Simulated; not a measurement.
## Single-point calculation, with input and output: Li₅Be

Li₅Be (slab, 6 atoms in the cell), computed with DFT, PBE, all-electron LAPW, no spin polarisation.

Figures and captions count atoms from 1; the log counts them from 0 in places.

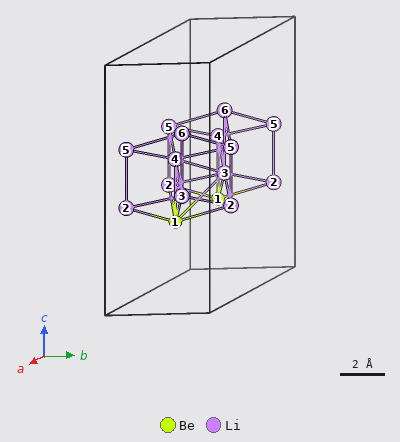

The structure as given in the input (ball-and-stick view of the 2 × 1 repeat of the cell, with the vacuum cut short, seen slightly off an axis; atoms are numbered from 1 in the order of the input).

Summary

| quantity | value |
| --- | --- |
| outcome | converged |
| electrons in bands (core shells apart) | 19 |
| free energy | −1421.6953 eV |
| Fermi energy | −2.340 eV |
| largest force (length of the vector) | 0.930 eV/Å |
| hardware | 2 threads of Arm Neoverse V2, 24 GiB of memory available, shared host |
| wall time | 4.1 s (CPU time 7.9 s) |
| peak memory | 0.31 GiB |

Remarks

Settings chosen away from the usual ones: accuracy = "low", scf.mixing.algorithm = "anderson", scf.mixing.beta = 0.9. These settings are looser than, or depart from, a standard set-up, so the numbers are not reference values for this system. The input asks for low accuracy.

Input file
```yaml
crystal:
  lattice:
    - [4.8518899234, 0.0, 0.0]
    - [-2.4259449617, 4.20185993, 0.0]
    - [0.0, 0.0, 24.9519]
  atoms:
    - { symbol: Be, position: [0.1666666667, 0.3333333333, 0.4021053712] }
    - { symbol: Li, position: [0.5, 1.0, 0.4444409468] }
    - { symbol: Li, position: [0.8333333333, 0.6666666667, 0.4786493434] }
    - { symbol: Li, position: [0.1666666667, 0.3333333333, 0.521350665] }
    - { symbol: Li, position: [0.5, 1.0, 0.5555590567] }
    - { symbol: Li, position: [0.8333333333, 0.6666666667, 0.5978946165] }
kpoints:
  mp_grid: { grid: [9, 9, 1] }
scf:
  occupations: { method: fermi_dirac, width: 0.08 }
  mixing: { algorithm: anderson, beta: 0.9 }
hamiltonian:
  xc: pbe
  pseudopotentials: { kind: all_electron, lapw: { basis_error: 0.001 } }
output:
  forces: true
  stress: true
  eigenvalues: true
efield:
  axis: 3
  amplitude: 0
  dipole_correction: true
accuracy: low
```

Command:
```bash
dft run input.yaml --threads 2 --pin off --max-ram 5120MiB --backend cpu --events-out ev --progress --plain --runs-dir out
```

Log
```
LAPW: plane waves up to 4.798 Å⁻¹, error target 1.0e-3 eV per atom; small_component_spin mean_spin; Li in spheres of 1.386 Å, 3 of its electrons in bands, Dirac shells []; Be in spheres of 1.386 Å, 4 of its electrons in bands, Dirac shells [] (how accurate: hamiltonian.pseudopotentials.lapw.basis_error, Limitations)
Engine: dft, aarch64-unknown-linux-gnu
Pseudopotentials: kind: all_electron
Pseudopotential: Be, LAPW, valence charge 4, lapw/all_electron/scalar/gaussian/Be, Koelling and Harmon's equation, gaussian nucleus
Pseudopotential: Li, LAPW, valence charge 3, lapw/all_electron/scalar/gaussian/Li, Koelling and Harmon's equation, gaussian nucleus
Functional definition: PBE
  parameter kappa = 0.804
  parameter beta = 0.06672455060314922
  exchange = pbe_x(kappa = kappa, mu = beta*pi^2/3)
  correlation = pbe_c(beta = beta)
Crystal: 6 atoms, lattice volume = 508.693 Å³
Basis set: ecut = 87.71430396903575 eV, 963 PW (Γ), exchange–correlation at level 2
Bands: 16, of which v1, the nominal top of the filled ones, is band 10 counted from 1 (9 counted from 0)
Symmetry: 6 space group operations
Space group: P3m1 (ITA 156), of the structure as read, at distance tolerance 8.0e-5 Å
k-points: 12 of 81 (time reversal used)
Non-local potential: Be, projectors of the file, none
Non-local potential: Li, projectors of the file, none
Initial density: superposition of atomic densities (neutral atoms: chi_scale 0, normalization atom)
Initial wavefunctions: plane waves of lowest kinetic energy (no species holds an atomic orbital)
Functional: x = pbe(κ = 0.804, μ = 0.2195149727645171), c = pbe(β = 0.06672455060314922)
iter 1 solved again at ethr=4.32e-2 eV; its pass at ethr=1.00e-1 eV (dr2=8.21e0 eV) is discarded
SCF iter   1: F=—  HF=-1423.173971 eV  |F-HF|=—  |Δ(HF+E_count)|=         —  Δρ=1.10e-2  dr2=8.30e0  ethr=4.32e-2  p=-0.000 e·Å  D=-8.03e-7 V/Å  ΔV_dip=0.00 eV  dr2_dipole=8.21e-2  V_vac-E_F(+/−)=5.79/5.79 eV  ⟨swp⟩=2.4  Hψ=1546  notcnv=0
efield: sawtooth ramp at fractional position 0.9500 (placed from the atoms, in the widest stretch of the axis that holds none; the zero of the levels goes with the place), width 0.1000; the density the first Hamiltonian is built on has a dipole p = 0.000 e·Å; the dipole correction subtracts the counter field D = 7.31e-7 V/Å, which shifts the + side's vacuum level by -0.00 eV against the − side's; the planar-averaged density in the ramp window peaks in size at 2.3e-7 e/Å³
preconditioner: auto → LDOS  [metal: Δε(μ)=0.038 eV  Ē_g=3.902 eV  σ=0.080 eV  W_gap=0.12  n_scr=30 (ndim 8)  ℏωp=4.4 eV  f_vac=0.604  D(μ)=3.85/eV (n_scr^D=8)  β=0.9 kept]
iter 2 solved again at ethr=1.46e-3 eV; its pass at ethr=4.32e-2 eV (dr2=2.78e-1 eV) is discarded
SCF iter   2: F=—  HF=-1421.611527 eV  |F-HF|=—  |Δ(HF+E_count)|=    1.56e0  Δρ=4.44e-3  dr2=2.70e-1  ethr=1.46e-3  p=0.074 e·Å  D=2.64e-2 V/Å  ΔV_dip=-0.66 eV  dr2_dipole=2.07e-3  V_vac-E_F(+/−)=3.50/4.16 eV  ⟨swp⟩=4.2  Hψ=1114  notcnv=0  defer=3  κ⁻¹=1.0e0(r=1)
SCF iter   3: F=—  HF=-1421.689735 eV  |F-HF|=—  |Δ(HF+E_count)|=         —  Δρ=1.08e-3  dr2=2.97e-2  ethr=1.42e-3  p=0.102 e·Å  D=3.64e-2 V/Å  ΔV_dip=-0.91 eV  dr2_dipole=2.54e-5  V_vac-E_F(+/−)=3.20/4.11 eV  ⟨swp⟩=3.3  Hψ=614  notcnv=0  κ⁻¹=1.0e0(r=1)
the basis was enlarged: its passes take 516.1 KiB over the memory plan, 2 of 2 planned eigensolver slots
SCF iter   4: F=—  HF=-1421.694313 eV  |F-HF|=—  |Δ(HF+E_count)|=   4.58e-3  Δρ=3.60e-4  dr2=1.45e-3  ethr=1.56e-4  p=0.103 e·Å  D=3.68e-2 V/Å  ΔV_dip=-0.92 eV  dr2_dipole=2.99e-5  V_vac-E_F(+/−)=3.09/4.01 eV  ⟨swp⟩=3.1  Hψ=574  notcnv=0  κ⁻¹=1.5e-3(r=2)
SCF iter   5: F=—  HF=-1421.695200 eV  |F-HF|=—  |Δ(HF+E_count)|=   8.87e-4  Δρ=1.23e-4  dr2=2.79e-4  ethr=7.62e-6  p=0.102 e·Å  D=3.64e-2 V/Å  ΔV_dip=-0.91 eV  dr2_dipole=6.36e-7  V_vac-E_F(+/−)=3.09/4.00 eV  ⟨swp⟩=3.1  Hψ=533  notcnv=0  κ⁻¹=1.1e-4(r=3)
SCF iter   6: F=—  HF=-1421.695328 eV  |F-HF|=—  |Δ(HF+E_count)|=   1.28e-4  Δρ=2.73e-5  dr2=8.17e-6  ethr=1.47e-6  p=0.102 e·Å  D=3.61e-2 V/Å  ΔV_dip=-0.90 eV  dr2_dipole=2.01e-7  V_vac-E_F(+/−)=3.08/3.98 eV  ⟨swp⟩=3.1  Hψ=559  notcnv=0  κ⁻¹=2.8e-6(r=4)
SCF iter   7: F=—  HF=-1421.695338 eV  |F-HF|=—  |Δ(HF+E_count)|=   9.69e-6  Δρ=6.50e-6  dr2=5.94e-7  ethr=4.30e-8  p=0.101 e·Å  D=3.60e-2 V/Å  ΔV_dip=-0.90 eV  dr2_dipole=3.99e-9  V_vac-E_F(+/−)=3.08/3.98 eV  ⟨swp⟩=3.1  Hψ=556  notcnv=0  κ⁻¹=9.6e-8(r=5)
SCF iter   8: F=-1421.695338 eV  HF=-1421.695338 eV  |F-HF|=8.75e-8  |Δ(HF+E_count)|=   6.78e-7  Δρ=1.55e-6  dr2=2.71e-8  ethr=3.13e-9  p=0.101 e·Å  D=3.60e-2 V/Å  ΔV_dip=-0.90 eV  dr2_dipole=9.50e-11  V_vac-E_F(+/−)=3.08/3.98 eV  ⟨swp⟩=3.0  Hψ=534  notcnv=0
SCF 1 converged in 8 iterations: F = -1421.695338 eV  dr2 = 2.71e-8
```

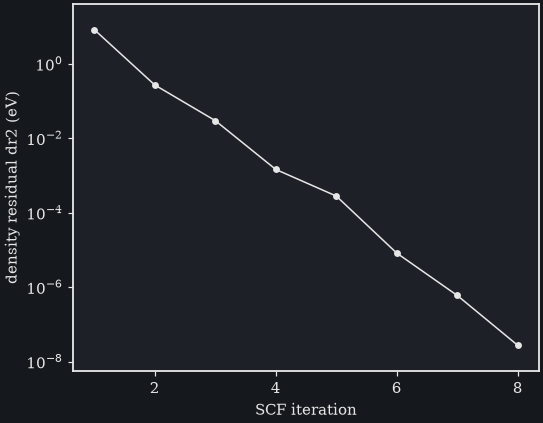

Convergence of the self-consistent field: density residual dr2 against the SCF iteration. The residual falls at every step.

```
SCF converged after 8 iterations
Stability not checked: this state was not tested for a lower state beside it, because the mixer in use, unlike msr1, does not test its closes by its own steps (another_mixer; see scf.mixing.algorithm and scf.lower_state_search)
Free energy (F): -1421.695338 eV
Harris-Foulkes:  -1421.695338 eV  (|F-HF|=8.75e-8)
Internal energy: -1421.619556 eV  (E = F + TS)
E sigma→0 (E₀):  -1421.657447 eV
Entropy (-TS):   -0.075782 eV (-12.630 meV/atom)
Fermi energy:    -2.339584 eV
Dipole field:    D = 0.036001 V/Å  (p = 0.101205 e·Å, saw-weighted, corrected)
Work function:   Φ+ = 3.0789 eV   Φ− = 3.9772 eV
Levels:          The Fermi level and band energies are counted from a zero that moves with the ramp; work functions are not
--- Per-component energies (eV) ---
  E_band       = -728.834150
  E_kinetic    = 1406.877894
  E_xc         = -327.090216
  E_efield     = 0.001821  (sawtooth field / dipole correction)
  E_electrostatic = -2501.409056  (all electrons and nuclei)
  E_smearing   = -0.075782  (= −TS)
  E_closure    = 0.000000  (closes the sum)
  E_atoms      = -1412.103861  (free atoms, spherical and without spin; not in F)
  Σ components = -1421.695338   (vs F -1421.695338, Δ=0.00e0)
  Basis errors (estimates in eV, not in F): energy 5.5e-4 per atom: plane waves 5.2e-4 (3.0e-4 summed), levels above the bands 1.1e-21, relativity 7.4e-9, radial functions 2.9e-5, core shells 0.0e0; eigenvalues (radial functions only) 1.4e-6; not estimated: angular momenta, meshes, grids; target (lapw.basis_error) 1.0e-3; muffin-tin radii Li 1.386 Å, Be 1.386 Å
--- Forces (eV/Å), atoms counted from 1 ---
  atom   1  Be     0.00000000     0.00000000     0.92950546
  atom   2  Li     0.00000000    -0.00000000    -0.49217587
  atom   3  Li    -0.00000000     0.00000000    -0.26387214
  atom   4  Li     0.00000000     0.00000000    -0.20530550
  atom   5  Li    -0.00000000     0.00000000     0.03832099
  atom   6  Li    -0.00000000    -0.00000000    -0.00647439
  max |Σ_I F_I| component: 1.46e-6 eV/Å
--- Stress (GPa, compression-positive) ---
       -0.536387       0.000000       0.000000
        0.000000      -0.536387      -0.000000
        0.000000      -0.000000      -0.477275
  P = ⅓ Tr σ = -0.5167 GPa (-5.167 kbar)
--- Band table (eV; the first three rows and the last of 12) ---
  k-point 0: bands = ["-104.6716", "-49.9443", "-49.1755", "-49.0502", "-48.9881", "-48.8828", "-6.1269", "-4.7349", "-2.9060", "-1.2683", "-0.4368", "-0.4368", "0.3054", "0.4330", "0.4330", "1.0600"]
  k-point 1: bands = ["-104.6716", "-49.9443", "-49.1755", "-49.0501", "-48.9882", "-48.8828", "-6.0535", "-4.6586", "-2.8258", "-1.2646", "-0.9825", "-0.7945", "0.1201", "0.3834", "0.4079", "1.1184"]
  k-point 2: bands = ["-104.6716", "-49.9443", "-49.1754", "-49.0499", "-48.9883", "-48.8829", "-5.8378", "-4.4355", "-2.5995", "-2.0281", "-1.2988", "-1.0736", "-0.6540", "0.0889", "0.5159", "1.1854"]
  k-point 11: bands = ["-104.6716", "-49.9443", "-49.1753", "-49.0493", "-48.9886", "-48.8832", "-4.8628", "-3.5049", "-3.4793", "-2.6358", "-2.2828", "-1.9499", "-1.3089", "-0.7579", "0.1264", "1.3721"]
```
